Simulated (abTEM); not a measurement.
# ScAl seen along [110] in a scanning transmission electron microscope

ScAl in the cubic space group Pm3̄m; a = 3.376 Å. Multislice simulation (abTEM) with 200 keV electrons focused to a probe of 25 mrad half-angle, through 29 Å of crystal along [110], with the atoms at rest. The potential is that of free atoms plus the change by bonding from a PBE density from GPAW (a 450 eV cutoff and 7 × 7 × 7 k-points). Columns that are equal by symmetry are averaged.

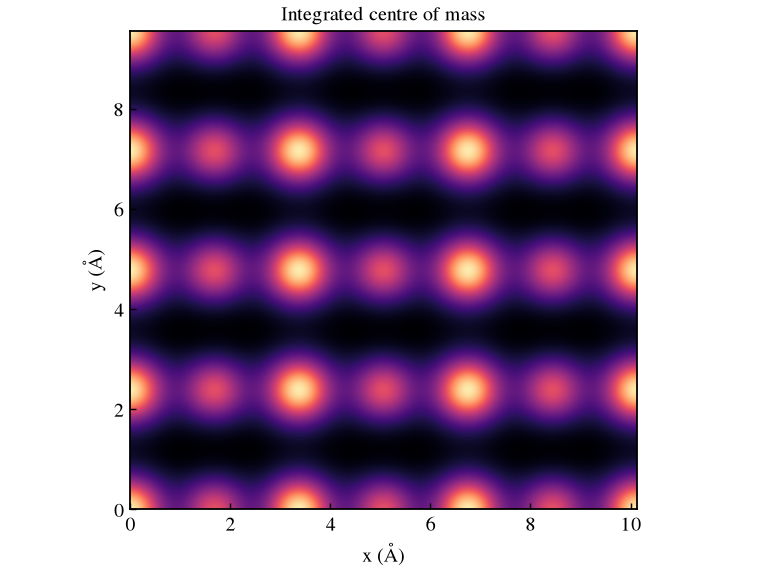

The integrated centre-of-mass signal is built from the deflection of the beam and is bright on the atoms; here the Sc column is the brightest and Al the faintest of the columns.

The run says nothing on whether this crystal structure is the stable one.

The run (abTEM, STEM image, ScAl) took 13 s on 1 thread of Arm Neoverse V1, shared host.
